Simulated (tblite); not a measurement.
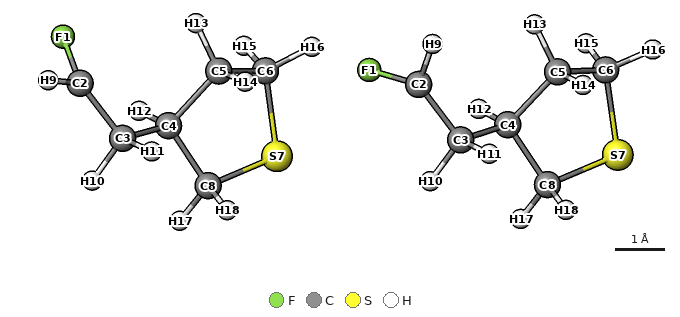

Two geometries of C6H10FS (multiplicity 2), drawn at one scale. One is the start of a relaxation, the other its converged end. The picture is a ball-and-stick view, seen at a tilt.

These are results of GFN2-xTB geometry optimisation, gas phase (tblite), not measurements. 

Question: Which one is relaxed?

Answer: The right one is the relaxed one. Over 97 geometry steps the energy falls by 2.89 kcal/mol. H9 moves most after the best rigid fit: 1.20 Å. By element the largest moves are H 1.20 Å, F 0.97 Å, C 0.09 Å, S 0.03 Å. Near-neighbour distances that change, for instance: C4–C5 1.546 → 1.527 Å, C6–S7 1.814 → 1.832 Å, C3–C4 1.536 → 1.552 Å, C2–H9 1.088 → 1.075 Å. Among the angles between lasting bonds that change: F1–C2–C3 122.9° → 117.5°, F1–C2–H9 109.4° → 113.0°, S7–C6–H16 111.9° → 108.4°.

Time and hardware: the GFN2-xTB geometry optimisation behind this (18 atoms in its input) needed 1 s (wall time) on one thread of Arm Neoverse N1, with a peak memory of 0.18 GiB. The host was shared, so the time is rough.
